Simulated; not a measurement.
**Ga: single-point calculation**

The run: single-point calculation of Ga (Im-3m, 1 atom in the cell). Method and program: DFT, PBEsol, plane waves, PAW, no spin polarisation.

Figures and captions count atoms from 1; the log counts them from 0 in places.

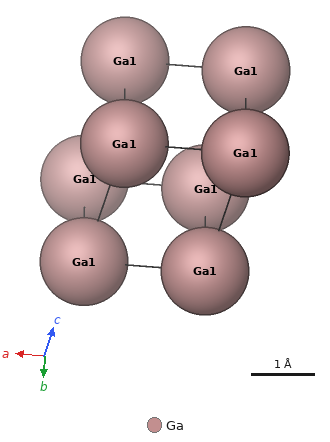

Fig. 1: The structure (spheres-only view of the cell of the calculation, seen at an oblique angle; atoms are numbered from 1 in the order of the input). An atom can appear more than once, as a periodic image.

The input:
```yaml
crystal:
  lattice:
    - [-1.2162228878, 1.2162228878, 1.2162228878]
    - [1.2162228878, -1.2162228878, 1.2162228878]
    - [1.2162228878, 1.2162228878, -1.2162228878]
  atoms:
    - { symbol: Ga, position: [0.0, 0.0, 0.0] }
  symmetry: { detect: false }
kpoints:
  mp_grid: { grid: [16, 16, 16], shift: [0.5, 0.5, 0.5] }
scf:
  occupations: { method: fermi_dirac, width: 0.05 }
hamiltonian:
  xc: pbesol
  pseudopotentials: { kind: paw }
output:
  forces: true
  stress: true
  eigenvalues: true
basis:
  ecutwfc: "550 eV"
```

Machine: 1 thread of Arm Neoverse V1, 112 GiB of memory available, shared host.

Launch command:
```bash
dft run input.yaml --threads 1 --pin off --max-ram 2048MiB --backend cpu --events-out ev --progress --plain --runs-dir out
```

What the program printed:
```
Engine: dft, aarch64-unknown-linux-gnu
Pseudopotentials: kind: paw
Pseudopotential: Ga, paw, valence charge 13, recommended cutoff 420 eV (normal), Ga.paw
Functional definition: PBEsol
  exchange = pbesol_x
  correlation = pbesol_c
Crystal: 1 atoms, lattice volume = 7.196 Å³
Basis set: ecut = 550 eV, 201 PW (Γ), exchange–correlation on 36×36×36 points (8 copies of the dense FFT grid, shifted against one another)
Bands: 11, of which v1, the nominal top of the filled ones, is band 7 counted from 1 (6 counted from 0)
Symmetry: 1 space group operations
k-points: 2048 of 4096 (time reversal used)
Non-local potential: Ga, projectors of the file, l = 0: 2, l = 1: 2, l = 2: 3, l = 3: 1
PAW form: soft (Blöchl's): semilocal exchange-correlation on the pseudo side does not see the compensation charge
PAW frozen core: Ga, regenerated for the run's functional, and the local potential with it (the file was generated under x = pbe(κ = 0.804, μ = 0.2195149727645171), c = pbe(β = 0.06672455060314922))
PAW one-centre angular grid: Ga, 590 points (default); XC on 64 Gauss nodes
Initial density: superposition of atomic densities (neutral atoms: chi_scale 0, normalization atom), corrected by the library's trained network
Initial wavefunctions: pseudopotential atomic-orbital guess
Functional: x = pbesol(κ = 0.804, μ = 0.12345679012345678), c = pbesol(β = 0.046)
SCF iter   1: F=—  HF=-3736.443247 eV  |F-HF|=—  |Δ(HF+E_count)|=         —  Δρ=3.84e-2  dr2=2.40e-2  ethr=1.77e-3  ⟨swp⟩=6.5  Hψ=164746  notcnv=0
preconditioner: auto → none  [metal: Δε(μ)=0.080 eV  Ē_g=32.639 eV  σ=0.050 eV  W_gap=0.37  n_scr=0 (ndim 8)  ℏωp=49.9 eV  f_vac=0.000  D(μ)=0.33/eV (n_scr^D=0)]
SCF iter   2: F=—  HF=-3736.438929 eV  |F-HF|=—  |Δ(HF+E_count)|=   4.32e-3  Δρ=1.73e-2  dr2=4.93e-3  ethr=1.85e-4  ⟨swp⟩=2.6  Hψ=49278  notcnv=0  defer=821
SCF iter   3: F=—  HF=-3736.438119 eV  |F-HF|=—  |Δ(HF+E_count)|=   8.10e-4  Δρ=2.55e-3  dr2=1.83e-4  ethr=3.79e-5  ⟨swp⟩=2.4  Hψ=31463  notcnv=0  defer=819
SCF iter   4: F=—  HF=-3736.437933 eV  |F-HF|=—  |Δ(HF+E_count)|=   1.86e-4  Δρ=1.15e-4  dr2=4.82e-7  ethr=1.41e-6  ⟨swp⟩=2.1  Hψ=41848  notcnv=0  defer=819
SCF iter   5: F=—  HF=-3736.437933 eV  |F-HF|=—  |Δ(HF+E_count)|=   4.95e-7  Δρ=2.36e-5  dr2=1.36e-8  ethr=3.70e-9  ⟨swp⟩=2.2  Hψ=36500  notcnv=0  defer=819
SCF iter   6: F=-3736.437933 eV  HF=-3736.437933 eV  |F-HF|=4.01e-10  |Δ(HF+E_count)|=   6.55e-8  Δρ=2.12e-6  dr2=1.63e-10  ethr=1.04e-10  ⟨swp⟩=5.8  Hψ=127498  notcnv=0
SCF 1 converged in 6 iterations: F = -3736.437933 eV  dr2 = 1.63e-10
  greatest PAW one-centre occupation: 0.996 electrons in one spin orbital (limit 2), on the Ga atom at site 0 (counted from 0), in its partial waves of l = 2
```

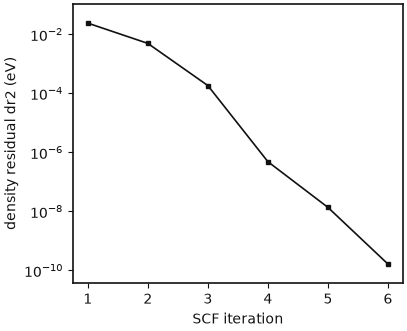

Fig. 2: Convergence of the self-consistent field: density residual dr2 against the SCF iteration. The residual falls at every step.

```
SCF converged after 6 iterations
Free energy (F): -3736.437933 eV
Harris-Foulkes:  -3736.437933 eV  (|F-HF|=4.01e-10)
Internal energy: -3736.435273 eV  (E = F + TS)
E sigma→0 (E₀):  -3736.436603 eV
Entropy (-TS):   -0.002659 eV (-2.659 meV/atom)
Fermi energy:    31.733047 eV
--- Per-component energies (eV) ---
  E_band       = 195.876724
  E_kinetic    = 136.470248
  E_local      = -1019.028796  (includes V_loc(G=0)·N_el)
  E_nonlocal   = 427.497807
  E_hartree    = 560.925992
  E_xc         = -80.133810
  E_vxc        = -72.731682  (∫ρ·V_xc dr)
  E_paw        = -1942.594360  (= ΣΔE_a)
  E_vpaw       = -398.183339  (= ΣTr[D̂ρ^β])
  E_aug_tail   = 0.000003  (compensation charges beyond the density's cutoff)
  E_ewald      = -1820.435335
  E_core_change = 0.862978  (= ΣΔE_core)
  E_smearing   = -0.002659  (= −TS)
  E_closure    = 0.000000  (closes the sum)
  Σ components = -3736.437933   (vs F -3736.437933, Δ=0.00e0)
--- Forces (eV/Å), atoms counted from 1 ---
  atom   1  Ga    -0.00000001    -0.00000001    -0.00000004
  max |Σ_I F_I| component: 4.17e-8 eV/Å
--- Stress (GPa, compression-positive) ---
      474.047067       0.000000       0.000000
        0.000000     474.047067      -0.000000
        0.000000      -0.000000     474.047067
  P = ⅓ Tr σ = 474.0471 GPa (4740.471 kbar)
--- Band table (eV; the first three rows and the last of 2048) ---
  k-point 0: bands = ["8.8329", "12.2794", "12.2794", "12.4533", "13.6700", "13.6700", "52.4352", "52.4352", "55.1181", "56.8350", "60.0623"]
  k-point 1: bands = ["9.4259", "12.1799", "12.2758", "12.7150", "13.5941", "13.6840", "48.4909", "50.5823", "53.9170", "54.9603", "59.1675"]
  k-point 2: bands = ["10.2730", "12.0347", "12.3602", "13.1272", "13.5285", "13.7047", "44.1020", "48.7786", "51.4692", "53.9831", "57.9593"]
  k-point 2047: bands = ["10.7454", "11.4809", "13.6342", "13.7991", "14.4016", "19.3392", "28.3830", "44.1473", "45.3865", "50.9849", "56.1308"]
```

Results in brief:

- outcome: converged
- space group (tolerance 0.01 Å): Im-3m (229)
- electrons treated: 13
- free energy: −3736.4379 eV
- Fermi energy: 31.733 eV
- pressure: 474.05 GPa
- largest force (length of the vector): under 0.001 eV/Å
- wall time: 36 s
- peak memory: 0.63 GiB

Remarks:

Settings chosen away from the usual ones: crystal.symmetry = {"detect": false}, basis.ecutwfc = "550 eV", kpoints.mp_grid.shift = [0.5, 0.5, 0.5]. The cell is under a pressure of 474 GPa at this level, so it is not at its equilibrium volume.
